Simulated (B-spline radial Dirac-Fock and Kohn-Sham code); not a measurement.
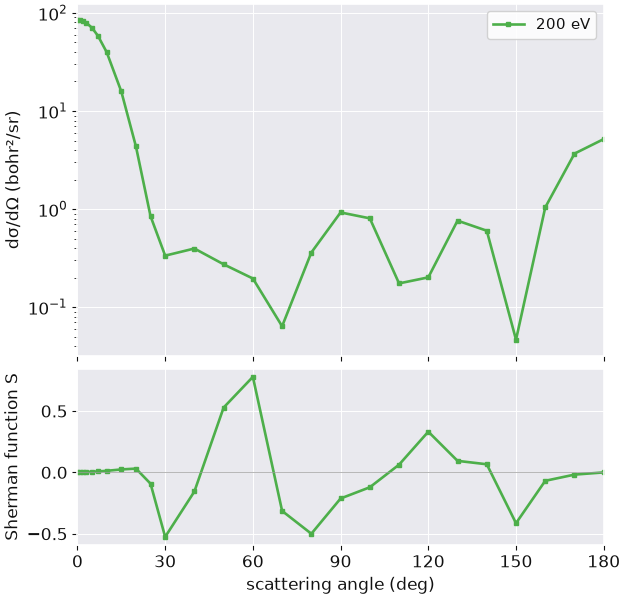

Differential cross section for elastic electron scattering and the Sherman function against angle at 200 eV, computed at the marked angles. Species: neutral meitnerium. Computed with a B-spline radial atomic code: Dirac partial waves in the static Dirac–Fock field with Furness–McCarthy exchange, no polarisation or absorption.

Summarise the result.

At 200 eV the cross section is 85.5 bohr²/sr at 0°, 0.92 at 90° and 5.2 at 180°, with minima near 30°, 70°, 110° and 150°; among the marked angles the Sherman function is largest in size at 60° (0.78), though it can peak far more sharply between them at a deep minimum; the integral is 16.6 bohr².
